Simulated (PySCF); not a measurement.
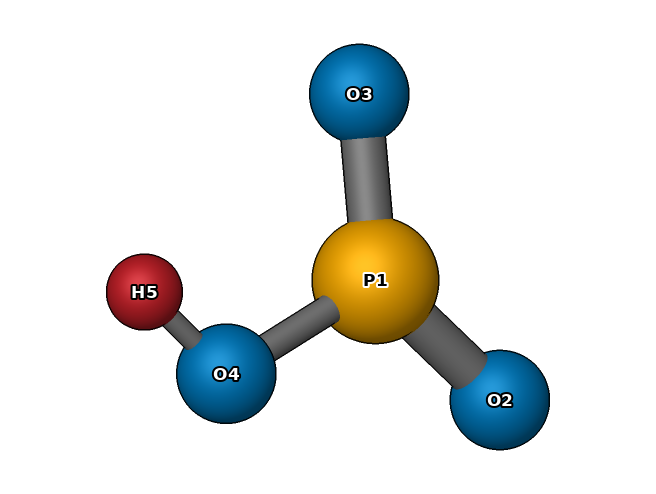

The thickness of each stick grows with its Mayer bond order. The geometry was computed by an optimisation with PBE0/def2-TZVP. Level of theory: PBE0/def2-TZVP (PySCF 2.14.0).

> Which bond has the lowest Mayer bond order?

O4–H5, 0.84, at 0.967 Å.

List the Mayer bond orders of P1–O2, P1–O3, P1–O4, O4–H5.

| bond | Mayer order | length (Å) |
| --- | --- | --- |
| P1–O2 | 2.11 | 1.448 |
| P1–O3 | 2.06 | 1.454 |
| P1–O4 | 1.25 | 1.574 |
| O4–H5 | 0.84 | 0.967 |

Time and hardware: the PySCF run behind this (5 atoms in its input) needed 2 min on 4 threads (processor not recorded).
